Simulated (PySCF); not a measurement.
```xyz
13
charge 0, multiplicity 1
C    -0.1214    2.6822   -0.3797
C    -0.3905    1.5353   -0.1331
Ge   -0.7728   -0.3306    0.1375
As   -2.9446   -0.9397   -0.7103
S     0.9216   -1.4202   -0.8363
C     2.3139   -0.5851   -0.0139
H     0.1060    3.6928   -0.5738
H    -0.5452   -0.4703    1.6603
H    -3.5629   -0.5326    0.6014
H    -2.7742   -2.3317   -0.1749
H     2.2601    0.4839   -0.1995
H     2.2868   -0.7866    1.0533
H     3.2188   -0.9969   -0.4488
```

Describe the molecule in this file.

The molecule is C₃H₇AsGeS. As SMILES it reads `C#[C][Ge@@H]([AsH2])[S]C`. Among its groups: alkyne. This geometry has C1 symmetry. Coordination: 2 C linear; 1 Ge tetrahedral; 1 As trigonal pyramidal; 1 S bent; 1 C tetrahedral.

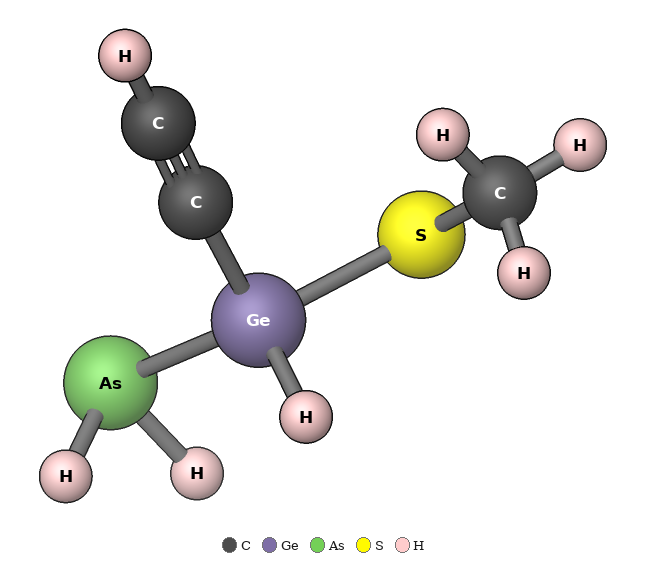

Simulated data, not a measurement (program: PySCF).

Time and hardware: the PySCF run behind this (13 atoms in its input) needed 3 min of wall time on one thread of Intel Xeon at 2.5 GHz, with a peak memory of 1.2 GiB. The host was shared with other jobs.
